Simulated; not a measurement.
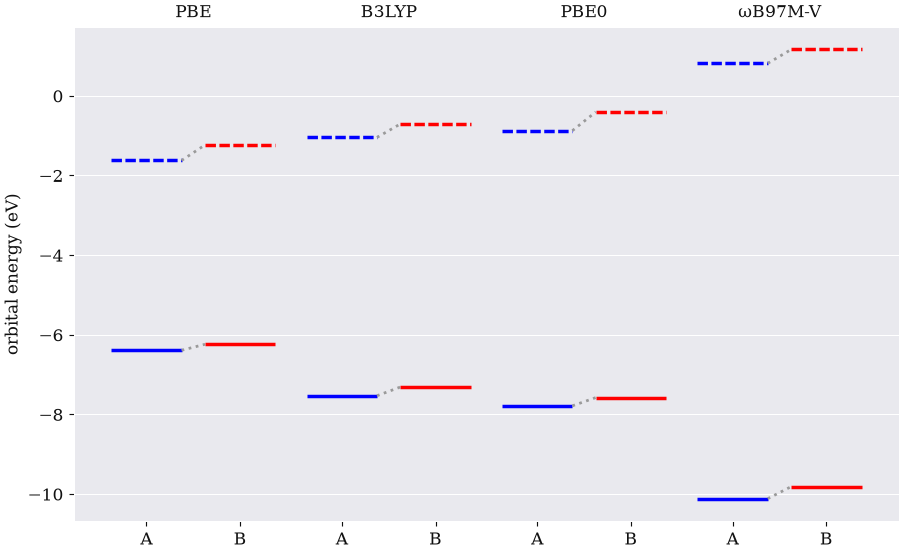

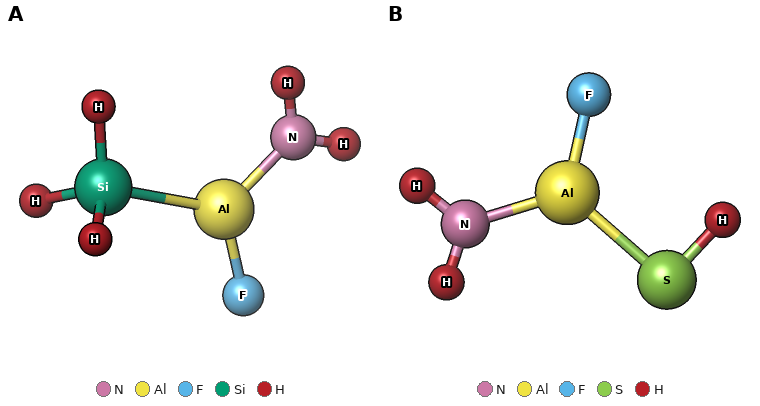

One change: A, AlSiNH₅F (SMILES [NH2][Al]([F])[SiH3]), becomes B, AlNH₃SF (SMILES [NH2][Al]([F])[SH]). SiH₃ on Al is replaced by SH. HOMO (solid) and LUMO (dashed) computed in def2-TZVPP at PBE0-D4/def2-TZVP geometries, both minima by their frequencies, gas phase. Empty levels above zero depend strongly on the basis.

Question: What does the change do to HOMO and LUMO?

Answer: PBE: the HOMO rises by 0.15 eV, the LUMO rises by 0.39 eV, and the separation goes from 4.77 to 5.01 eV. B3LYP: the HOMO rises by 0.22 eV, the LUMO rises by 0.34 eV, and the separation goes from 6.49 to 6.61 eV. PBE0: the HOMO rises by 0.21 eV, the LUMO rises by 0.47 eV, and the separation goes from 6.91 to 7.17 eV. ωB97M-V: the HOMO rises by 0.30 eV, the LUMO rises by 0.35 eV, and the separation goes from 10.93 to 10.98 eV.

Question: Do the functionals agree on the effect?

Answer: They agree on the direction for both levels; the HOMO shift lies between 0.15 and 0.30 eV and the LUMO shift between 0.34 and 0.47 eV, while the separations themselves differ by up to 6.2 eV between functionals.
